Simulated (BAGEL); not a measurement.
# CH2FNSi (SMILES FC1=N[SiH2]1) at 4 levels

Aim: a comparison of 4 runs (B3LYP/6-31G*, B3LYP/6-311+G**, PBE0/6-311+G**, RI-MP2/6-311+G**) of CH2FNSi. 

Program for the calculation: BAGEL 1.2.2.

1 further run of the same task is left out (it didn't finish).

### 1 Starting point

CH2FNSi has 6 atoms, charge 0, and is taken as a singlet. As SMILES, `FC1=N[SiH2]1`. The coordinates come from a PBE0-D4/def2-TZVP relaxation.

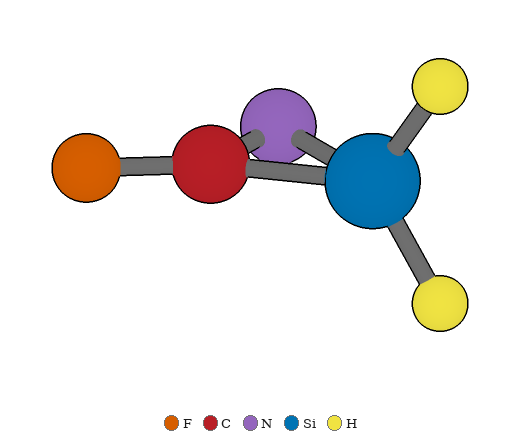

Viewed from a chosen angle; fluorine orange, carbon red, nitrogen purple, silicon blue, hydrogen yellow.

### 2 A single-point energy at B3LYP/6-31G(d) (density fitting with qzvpp-jkfit, spherical functions) (run 1)

Input file job.json:

```json
{ "bagel": [

{
  "title": "molecule",
  "basis": "6-31gs.json",
  "df_basis": "qzvpp-jkfit",
  "angstrom": true,
  "geometry": [
    { "atom": "F", "xyz": [       1.423100,      -1.608300,       0.851500 ] },
    { "atom": "C", "xyz": [       0.513000,      -0.815400,       0.333600 ] },
    { "atom": "N", "xyz": [      -0.624100,      -1.110900,      -0.124500 ] },
    { "atom": "Si", "xyz": [      -0.284400,       0.654600,      -0.233900 ] },
    { "atom": "H", "xyz": [       0.001700,       1.243400,      -1.557500 ] },
    { "atom": "H", "xyz": [      -0.987300,       1.572700,       0.684600 ] }
  ]
},

{
  "title": "ks",
  "xc_func": "b3lyp"
},

{
  "title": "print",
  "file": "orbitals.molden",
  "orbitals": true
}

]}
```

The basis set 6-31G* is read from a file made from the Basis Set Exchange's data (not shown).

Command:

```sh
BAGEL_NUM_THREADS=1 BAGEL job.json > job.out
```

Output:

```text
* using 1 threads per process

  ===============================================================
  ===============================================================

  *** Geometry ***

  { "atom" : "F", "xyz" : [      2.689269,     -3.039247,      1.609102 ] },
  { "atom" : "C", "xyz" : [      0.969430,     -1.540883,      0.630413 ] },
  { "atom" : "N", "xyz" : [     -1.179378,     -2.099297,     -0.235271 ] },
  { "atom" : "Si", "xyz" : [     -0.537438,      1.237015,     -0.442007 ] },
  { "atom" : "H", "xyz" : [      0.003213,      2.349685,     -2.943248 ] },
  { "atom" : "H", "xyz" : [     -1.865727,      2.971972,      1.293707 ] },

  Number of auxiliary basis functions:      393

  Since a DF basis is specified, we compute 2- and 3-index integrals:
    o Being stored without compression. Storage requirement is 0.013 GB

  Number of basis functions:       64
  Number of electrons      :       38

    * METHOD: MOLECULE                             0.22

  *** Kohn-Sham DFT ***

    * Removing 10041 points whose weight is below 1.00e-10
    * Grid points: 79395

  === Nuclear Repulsion ===
   147.1545593571

       - DIIS with orbital gradients will be used.

  === KS iteration (b3lyp / 6-31gs.json) ===
      0       -457.67217467          0.16073833           0.29
      1       -425.31099153          0.13804645           0.27
      2       -360.10049466          0.31591548           0.27
      3       -464.40220975          0.15861563           0.27
      4       -470.83735413          0.13081194           0.27
      5       -471.49390168          0.12924554           0.27
      6       -471.32382240          0.13117972           0.27
      7       -423.48091344          0.20075157           0.27
      8       -482.25790794          0.05838064           0.27
      9       -482.70059429          0.04990423           0.27
     10       -483.24986157          0.01568263           0.27
     11       -483.28742106          0.01062745           0.27
     12       -483.31965965          0.00124430           0.27
     13       -483.32007839          0.00021071           0.27
     14       -483.32009121          0.00003854           0.27
     15       -483.32009179          0.00000826           0.27
     16       -483.32009181          0.00000290           0.27
     17       -483.32009182          0.00000083           0.27
     18       -483.32009182          0.00000051           0.27
     19       -483.32009182          0.00000017           0.27
     20       -483.32009182          0.00000005           0.27
     21       -483.32009182          0.00000001           0.27
    * SCF iteration converged.

    * Permanent dipole moment:
           (   -0.103283,    -0.972331,     0.097215) a.u.

    * METHOD: KS                                   6.46

    * METHOD: PRINT                                0.02

  ===============================================================
```

Wall time 6.9 s (1 thread of Arm Neoverse N1, shared host); peak memory 0.27 GiB.

### 3 A single-point energy at B3LYP/6-311+G(d,p) (density fitting with qzvpp-jkfit) (run 2)

Input file dft.json:

```json
{ "bagel": [

{
  "title": "molecule",
  "basis": "6-311+gss.json",
  "df_basis": "qzvpp-jkfit",
  "angstrom": "true",
  "geometry": [
    { "atom": "F", "xyz": [       1.423100,      -1.608300,       0.851500 ] },
    { "atom": "C", "xyz": [       0.513000,      -0.815400,       0.333600 ] },
    { "atom": "N", "xyz": [      -0.624100,      -1.110900,      -0.124500 ] },
    { "atom": "Si", "xyz": [      -0.284400,       0.654600,      -0.233900 ] },
    { "atom": "H", "xyz": [       0.001700,       1.243400,      -1.557500 ] },
    { "atom": "H", "xyz": [      -0.987300,       1.572700,       0.684600 ] }
  ]
},

{
  "title": "ks",
  "xc_func": "b3lyp"
},

{
  "title": "print",
  "file": "orbitals.molden",
  "orbitals": "true"
}

]}
```

The basis set 6-311+G** is read from a file made from the Basis Set Exchange's data (not shown).

Command:

```sh
BAGEL_NUM_THREADS=1 BAGEL dft.json > dft.out
```

Output:

```text
* using 1 threads per process

  ===============================================================
  ===============================================================

  *** Geometry ***

  { "atom" : "F", "xyz" : [      2.689269,     -3.039247,      1.609102 ] },
  { "atom" : "C", "xyz" : [      0.969430,     -1.540883,      0.630413 ] },
  { "atom" : "N", "xyz" : [     -1.179378,     -2.099297,     -0.235271 ] },
  { "atom" : "Si", "xyz" : [     -0.537438,      1.237015,     -0.442007 ] },
  { "atom" : "H", "xyz" : [      0.003213,      2.349685,     -2.943248 ] },
  { "atom" : "H", "xyz" : [     -1.865727,      2.971972,      1.293707 ] },

  Number of auxiliary basis functions:      393

  Since a DF basis is specified, we compute 2- and 3-index integrals:
    o Being stored without compression. Storage requirement is 0.037 GB

  Number of basis functions:      108
  Number of electrons      :       38

    * METHOD: MOLECULE                             0.28

  *** Kohn-Sham DFT ***

    * Removing 10041 points whose weight is below 1.00e-10
    * Grid points: 79395

  === Nuclear Repulsion ===
   147.1545593571

       - DIIS with orbital gradients will be used.

  === KS iteration (b3lyp / 6-311+gss.json) ===
      0       -399.18268372          0.30294451           0.48
      1       -360.25464721          0.23530622           0.47
      2       -427.34504815          0.25567908           0.47
      3       -472.48948945          0.13417148           0.47
      4       -479.24791811          0.08878268           0.47
      5       -482.32006178          0.05478460           0.47
      6       -483.32157951          0.01455956           0.47
      7       -483.35157875          0.01297230           0.47
      8       -483.41129326          0.00287408           0.47
      9       -483.41473144          0.00062792           0.47
     10       -483.41475744          0.00064031           0.47
     11       -483.41487540          0.00003812           0.47
     12       -483.41487595          0.00001091           0.47
     13       -483.41487598          0.00000751           0.47
     14       -483.41487600          0.00000166           0.48
     15       -483.41487600          0.00000052           0.47
     16       -483.41487600          0.00000025           0.47
     17       -483.41487600          0.00000010           0.47
     18       -483.41487600          0.00000004           0.47
     19       -483.41487600          0.00000002           0.47
     20       -483.41487600          0.00000001           0.47
    * SCF iteration converged.

    * Permanent dipole moment:
           (   -0.017177,    -1.187198,     0.166738) a.u.

    * METHOD: KS                                  10.47

    * METHOD: PRINT                                0.05

  ===============================================================
```

Run time: 11 s. Hardware: 1 thread of Arm Neoverse N1, shared host; peak memory 0.4 GiB.

Run 3 isn't shown in full; the table further down has it.

### 4 A single-point energy at RI-MP2/6-311+G(d,p) (density fitting with qzvpp-jkfit) (run 4)

Input file input.json:

```json
{ "bagel": [

{
  "title": "molecule",
  "basis": "6-311+gss.json",
  "df_basis": "qzvpp-jkfit",
  "angstrom": true,
  "geometry": [
    { "atom": "F", "xyz": [       1.423100,      -1.608300,       0.851500 ] },
    { "atom": "C", "xyz": [       0.513000,      -0.815400,       0.333600 ] },
    { "atom": "N", "xyz": [      -0.624100,      -1.110900,      -0.124500 ] },
    { "atom": "Si", "xyz": [      -0.284400,       0.654600,      -0.233900 ] },
    { "atom": "H", "xyz": [       0.001700,       1.243400,      -1.557500 ] },
    { "atom": "H", "xyz": [      -0.987300,       1.572700,       0.684600 ] }
  ]
},

{ "title": "hf" },

{ "title": "mp2", "ncore": 8 }

]}
```

The basis set 6-311+G** is read from a file made from the Basis Set Exchange's data (not shown).

Command:

```sh
BAGEL_NUM_THREADS=1 BAGEL input.json > input.out
```

Output:

```text
* using 1 threads per process

  ===============================================================
  ===============================================================

  *** Geometry ***

  { "atom" : "F", "xyz" : [      2.689269,     -3.039247,      1.609102 ] },
  { "atom" : "C", "xyz" : [      0.969430,     -1.540883,      0.630413 ] },
  { "atom" : "N", "xyz" : [     -1.179378,     -2.099297,     -0.235271 ] },
  { "atom" : "Si", "xyz" : [     -0.537438,      1.237015,     -0.442007 ] },
  { "atom" : "H", "xyz" : [      0.003213,      2.349685,     -2.943248 ] },
  { "atom" : "H", "xyz" : [     -1.865727,      2.971972,      1.293707 ] },

  Number of auxiliary basis functions:      393

  Since a DF basis is specified, we compute 2- and 3-index integrals:
    o Being stored without compression. Storage requirement is 0.037 GB

  Number of basis functions:      108
  Number of electrons      :       38

    * METHOD: MOLECULE                             0.28

  *** RHF ***

  === Nuclear Repulsion ===
   147.1545593571

      * DIIS with orbital gradients will be used.

  === RHF iteration (6-311+gss.json) ===
      0       -481.46040873          0.02912542           0.09
      1       -481.66049742          0.02228594           0.08
      2       -481.83707980          0.00244423           0.08
      3       -481.84066322          0.00135270           0.08
      4       -481.84153726          0.00032435           0.08
      5       -481.84165804          0.00015695           0.08
[... 11 lines of this table left out ...]
     17       -481.84169848          0.00000001           0.08
     18       -481.84169848          0.00000000           0.09
    * SCF iteration converged.

    * Permanent dipole moment:
           (    0.009483,    -1.448974,     0.216934) a.u.

    * METHOD: HF                                   1.87

  *** RHF ***

  === Nuclear Repulsion ===
   147.1545593571

      * DIIS with orbital gradients will be used.

  === RHF iteration (6-311+gss.json) ===
      0       -481.84169848          0.00000000           0.08
    * SCF iteration converged.

    * Permanent dipole moment:
           (    0.009483,    -1.448974,     0.216934) a.u.

  === DF-MP2 calculation ===

    * freezing 8 orbitals
    * 3-index integral transformation done
    * assembly done

      MP2 correlation energy:   -0.6063025550      0.07

      MP2 total energy:       -482.4480010340

    * METHOD: MP2                                  0.25

  ===============================================================
```

Wall time 2.6 s (1 thread of Arm Neoverse N1, shared host); peak memory 0.12 GiB.

### 5 All runs side by side

| run | level | frozen core orbitals | energy (Eh) | dipole moment (D) | HOMO energy (eV) | LUMO energy (eV) | wall time |
| --- | --- | --- | --- | --- | --- | --- | --- |
| 1 | B3LYP/6-31G* (density fitting with qzvpp-jkfit, spherical functions) | – | -483.320092 | 2.50 | -7.08 | -0.93 | 6.9 s |
| 2 | B3LYP/6-311+G** (density fitting with qzvpp-jkfit) | – | -483.414876 | 3.05 | -7.45 | -1.48 | 11 s |
| 3 | PBE0/6-311+G** (density fitting with qzvpp-jkfit) | – | -483.066046 | 3.00 | -7.66 | -1.26 | 11 s |
| 4 | RI-MP2/6-311+G** (density fitting with qzvpp-jkfit) | 8 | -482.448001 | – | – | – | 2.6 s |

### 6 Outcome

| quantity | value |
| --- | --- |
| run 4: total energy | -482.44800 Eh |
| run 4: correlation energy (8 core orbitals frozen) | -606.3 mEh |

**Reading.** Over runs 1, 2, 3 the dipole moment (its size) runs from 2.50 D (B3LYP/6-31G*) to 3.05 D (B3LYP/6-311+G**). Over runs 1, 2, 3 the HOMO–LUMO gap runs from 5.97 eV (B3LYP/6-311+G**) to 6.40 eV (PBE0/6-311+G**). Totals of different functionals can't be ranked against each other. All runs together took 31 s, the longest 11 s.
